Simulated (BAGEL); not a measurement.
# C4N2 (SMILES N#CC#CC#N) at B3LYP/cc-pVDZ (density fitting with qzvpp-jkfit)

Aim: the energy change on altering one bond length of C4N2 at B3LYP/cc-pVDZ (density fitting with qzvpp-jkfit), from 2 runs. 

The calculation is run with BAGEL 1.2.2.

14 further runs of the same task are left out: 6 that didn't finish, 8 set aside as unsound or not needed.

### Step 1. The molecule

The species is C4N2 (6 atoms), meant as a singlet with charge 0. As SMILES, `N#CC#CC#N`. Geometry: relaxed at GFN2-xTB.

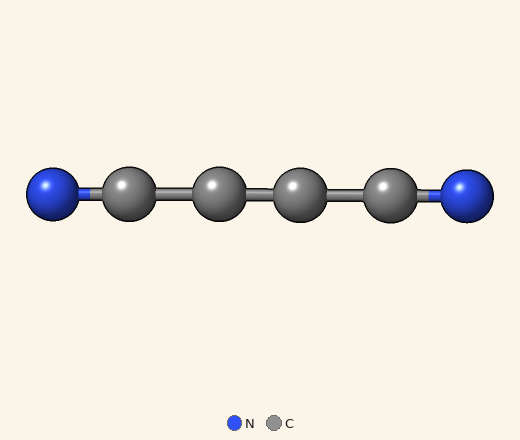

Viewed from a chosen angle; nitrogen blue, carbon grey.

### Step 2. The energy at B3LYP/cc-pVDZ (density fitting with qzvpp-jkfit)

input.json reads:

```json
{ "bagel" : [

{
  "title" : "molecule",
  "basis" : "cc-pvdz.json",
  "df_basis" : "qzvpp-jkfit",
  "angstrom" : "true",
  "geometry" : [
    { "atom" : "N", "xyz" : [       0.017410,      -3.015110,       0.784650 ] },
    { "atom" : "C", "xyz" : [       0.011690,      -1.902480,       0.497960 ] },
    { "atom" : "C", "xyz" : [       0.004600,      -0.587980,       0.153080 ] },
    { "atom" : "C", "xyz" : [      -0.008180,       0.589410,      -0.147320 ] },
    { "atom" : "C", "xyz" : [      -0.011200,       1.903060,      -0.495720 ] },
    { "atom" : "N", "xyz" : [      -0.014320,       3.013100,      -0.792650 ] }
  ]
},

{ "title" : "ks", "xc_func" : "b3lyp", "charge" : 0 },

{ "title" : "print", "file" : "orbitals.molden", "orbitals" : "true" }

]}
```

The basis set cc-pVDZ is read from a file made from the Basis Set Exchange's data (not shown).

Started as:

```
$ BAGEL_NUM_THREADS=1 BAGEL input.json > input.out
```

Log:

```text
* using 1 threads per process

  ===============================================================
  ===============================================================

  *** Geometry ***

  { "atom" : "N", "xyz" : [      0.032900,     -5.697732,      1.482774 ] },
  { "atom" : "C", "xyz" : [      0.022091,     -3.595166,      0.941008 ] },
  { "atom" : "C", "xyz" : [      0.008693,     -1.111121,      0.289279 ] },
  { "atom" : "C", "xyz" : [     -0.015458,      1.113823,     -0.278394 ] },
  { "atom" : "C", "xyz" : [     -0.021165,      3.596262,     -0.936775 ] },
  { "atom" : "N", "xyz" : [     -0.027061,      5.693934,     -1.497891 ] },

  Number of auxiliary basis functions:      454

  Since a DF basis is specified, we compute 2- and 3-index integrals:
    o Being stored without compression. Storage requirement is 0.026 GB

  Number of basis functions:       84
  Number of electrons      :       38

    * METHOD: MOLECULE                             0.20

  *** Kohn-Sham DFT ***

    * Removing 9988 points whose weight is below 1.00e-10
    * Grid points: 79448

  === Nuclear Repulsion ===
   144.6120979733

       - DIIS with orbital gradients will be used.

  === KS iteration (b3lyp / cc-pvdz.json) ===
      0       -223.15846952          0.11474731           0.25
      1       -212.44037397          0.14608047           0.24
      2       -195.56219348          0.18196526           0.24
      3       -245.84015982          0.11686910           0.25
      4       -246.94222501          0.12393810           0.25
      5       -256.79702680          0.08572727           0.25
      6       -256.71272502          0.08666100           0.25
      7       -247.88517611          0.14122805           0.25
      8       -260.30659259          0.05354234           0.25
      9       -261.35130616          0.03058041           0.25
     10       -261.74906234          0.01226552           0.25
     11       -261.79233278          0.00854860           0.25
     12       -261.82907386          0.00108527           0.25
     13       -261.82964130          0.00038320           0.25
     14       -261.82971183          0.00012038           0.25
     15       -261.82971611          0.00006095           0.25
     16       -261.82971722          0.00004274           0.25
     17       -261.82971763          0.00002841           0.25
     18       -261.82971793          0.00001349           0.24
     19       -261.82971801          0.00000202           0.25
     20       -261.82971802          0.00000032           0.25
     21       -261.82971802          0.00000012           0.25
     22       -261.82971802          0.00000008           0.25
     23       -261.82971802          0.00000005           0.26
     24       -261.82971802          0.00000003           0.25
     25       -261.82971802          0.00000001           0.25
    * SCF iteration converged.

    * Permanent dipole moment:
           (    0.001806,    -0.001320,    -0.005319) a.u.

    * METHOD: KS                                   6.87

    * METHOD: PRINT                                0.02

  ===============================================================
```

Wall time 7.2 s (1 thread of Arm Neoverse V1, shared host); peak memory 0.33 GiB.

### Step 3. The distorted shape

input.json reads:

```json
{ "bagel": [

{
  "title": "molecule",
  "basis": "cc-pvdz.json",
  "df_basis": "qzvpp-jkfit",
  "angstrom": true,
  "geometry": [
    { "atom": "N", "xyz": [       0.017878,      -3.181585,       0.829181 ] },
    { "atom": "C", "xyz": [       0.012158,      -2.068955,       0.542491 ] },
    { "atom": "C", "xyz": [       0.005068,      -0.754455,       0.197611 ] },
    { "atom": "C", "xyz": [      -0.007712,       0.422935,      -0.102789 ] },
    { "atom": "C", "xyz": [      -0.010732,       1.736585,      -0.451189 ] },
    { "atom": "N", "xyz": [      -0.014320,       3.013100,      -0.792650 ] }
  ]
},

{
  "title": "ks",
  "xc_func": "b3lyp"
},

{
  "title": "print",
  "file": "orbitals.molden",
  "orbitals": true
}

]}
```

The basis set cc-pVDZ is read from a file made from the Basis Set Exchange's data (not shown).

Started as:

```
$ BAGEL_NUM_THREADS=1 BAGEL input.json > input.out
```

Log:

```text
* using 1 threads per process

  ===============================================================
  ===============================================================

  *** Geometry ***

  { "atom" : "N", "xyz" : [      0.033785,     -6.012324,      1.566925 ] },
  { "atom" : "C", "xyz" : [      0.022975,     -3.909758,      1.025159 ] },
  { "atom" : "C", "xyz" : [      0.009577,     -1.425713,      0.373431 ] },
  { "atom" : "C", "xyz" : [     -0.014574,      0.799231,     -0.194243 ] },
  { "atom" : "C", "xyz" : [     -0.020281,      3.281670,     -0.852624 ] },
  { "atom" : "N", "xyz" : [     -0.027061,      5.693934,     -1.497891 ] },

  Number of auxiliary basis functions:      454

  Since a DF basis is specified, we compute 2- and 3-index integrals:
    o Being stored without compression. Storage requirement is 0.026 GB

  Number of basis functions:       84
  Number of electrons      :       38

    * METHOD: MOLECULE                             0.20

  *** Kohn-Sham DFT ***

    * Removing 9774 points whose weight is below 1.00e-10
    * Grid points: 79662

  === Nuclear Repulsion ===
   141.0004606056

       - DIIS with orbital gradients will be used.

  === KS iteration (b3lyp / cc-pvdz.json) ===
      0       -222.28420433          0.11281185           0.27
      1       -208.81236350          0.11844508           0.26
      2       -201.64508557          0.16423185           0.25
      3       -249.08540888          0.11274282           0.25
      4       -254.23191637          0.08962568           0.26
      5       -258.67658754          0.07468005           0.26
      6       -249.55782810          0.11500017           0.25
      7       -228.57675627          0.19790680           0.26
      8       -259.08746892          0.05885484           0.26
      9       -261.13770072          0.03597844           0.26
[... 21 lines of this table left out ...]
     31       -261.79456609          0.00000009           0.26
     32       -261.79456609          0.00000004           0.26
     33       -261.79456609          0.00000003           0.26
     34       -261.79456609          0.00000001           0.26
    * SCF iteration converged.

    * Permanent dipole moment:
           (    0.001616,     0.045298,    -0.017348) a.u.

    * METHOD: KS                                   9.39

    * METHOD: PRINT                                0.02

  ===============================================================
```

Wall time 9.9 s (1 thread of Arm Neoverse V1, shared host); peak memory 0.33 GiB.

### Step 4. Outcome

Level: B3LYP/cc-pVDZ (density fitting with qzvpp-jkfit).

| quantity | value |
| --- | --- |
| first shape: total energy | -261.82972 Eh |
| first shape: dipole moment | 0.01 D |
| first shape: HOMO energy | -9.01 eV |
| first shape: LUMO energy | -3.17 eV |
| first shape: HOMO–LUMO gap | 5.84 eV |
| distorted shape: total energy | -261.79457 Eh |
| distorted shape: dipole moment | 0.12 D |
| distorted shape: HOMO energy | -8.72 eV |
| distorted shape: LUMO energy | -3.64 eV |
| distorted shape: HOMO–LUMO gap | 5.07 eV |
| energy change with the C5–N6 bond stretched from 1.149 to 1.321 Å | 0.957 eV |

In words: With the C5–N6 bond stretched from 1.149 to 1.321 Å the energy rises by 0.96 eV (92.3 kJ/mol). The first shape isn't relaxed at this level, so the change isn't measured from a minimum.
